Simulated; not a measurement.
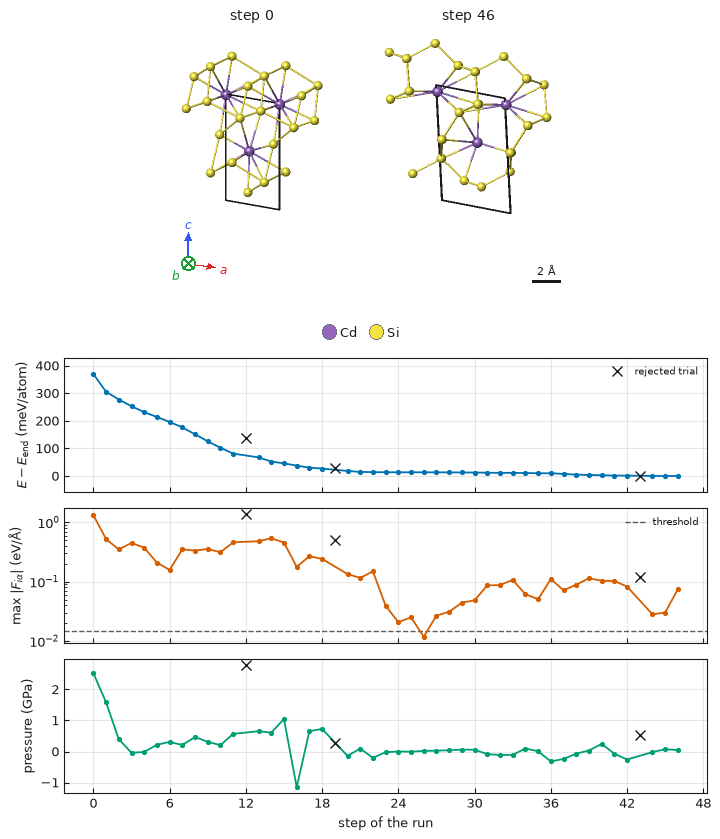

First and last geometry of a relaxation of a crystal of CdSi3 (built on the BiF3 (D0_3)_225 type) (coarse preliminary run), with the history of the run. A ball-and-stick model of the cell of the calculation, reduced to other axes, seen along the b axis. Lengths and directions refer to the drawn axes.

Level of theory: DFT PBE, scalar-relativistic, plane waves, PAW.

Input file:
```yaml
crystal:
  lattice:
    - [-3.3184337519, 0.0470743996, -3.3010741444]
    - [-3.2118207251, -3.2368176591, -0.0595386273]
    - [-6.6019767259, 3.4746915622, 3.219108967]
  atoms:
    - { symbol: Cd, position: [0.5538721678, 0.507358418, 0.4993243406] }
    - { symbol: Cd, position: [0.937654768, 1.0487242042, 1.0076985022] }
    - { symbol: Si, position: [0.2367081308, 0.2928774272, 0.2039549802] }
    - { symbol: Si, position: [0.7617265477, 0.7524750462, 0.7681826754] }
    - { symbol: Si, position: [0.589667432, 0.6543320881, 0.1025903119] }
    - { symbol: Si, position: [0.1550530785, 0.092433904, 0.6346771907] }
    - { symbol: Si, position: [0.8884253956, 0.8310051336, 0.3930780628] }
    - { symbol: Si, position: [0.3768924795, 0.3207937786, 0.8904939362] }
basis:
  ecutwfc: 420
kpoints:
  mp_grid: { grid: [6, 6, 6] }
hamiltonian:
  xc: pbe
scf:
  occupations: { method: gaussian, width: 0.1 }
output:
  forces: true
  stress: true
  eigenvalues: true
relax:
  adjacent_minimum: "off"
  f_tol: 0.015
  max_steps: 120
  cell: { stress_tol: 0.15 }
```

Launched with:
```bash
dft run input.yaml --threads 1 --pin off --max-ram 2560MiB --backend cpu --events-out ev --progress --plain --runs-dir out
```

### Read the history and describe the run.

The run was cut off at its time limit before the relaxation converged, so the last structure is only a point on the way. The atom that moves furthest relative to the cell is Si7 (1.74 Å roughly along [2 −3 −1]). Largest moves by element: Si 1.74 Å, Cd 1.07 Å. The drawn cell changes as follows: a 4.560 → 5.418 Å (+18.8 %), b 4.616 → 3.792 Å (−17.8 %), c 8.065 → 8.622 Å (+6.9 %), α 104.8° → 101.2°, β 91.5° → 99.0°, γ 118.7° → 108.4°; the volume changes by +13.0 %. Among the contacts that change: Cd1–Si7 5.187 → 3.018 Å, Cd1–Si6 2.852 → 5.011 Å, Cd1–Si4 3.260 → 5.267 Å, Cd2–Si8 2.726 → 4.568 Å. Bond angles that change, for instance: Si6–Cd1–Si7 71.5° → 138.7°, Cd2–Si8–Si4 174.5° → 125.4°, Si5–Si3–Si7 164.5° → 121.2°. The space group stays P1 (No. 1). Over 43 accepted moves (46 points after the start) the energy falls by 369 meV per atom. The largest force component goes from 1.3 to 0.075 eV/Å. Pressure: 2.52 GPa at the start and 0.05 GPa at the end. The line search rejected the trial steps at points 12, 19, 43 of the run. Cost: 24 min on 1 thread of Intel(R) Xeon(R) 6975P-C (Granite Rapids) (shared host), peak memory 0.77 GiB.
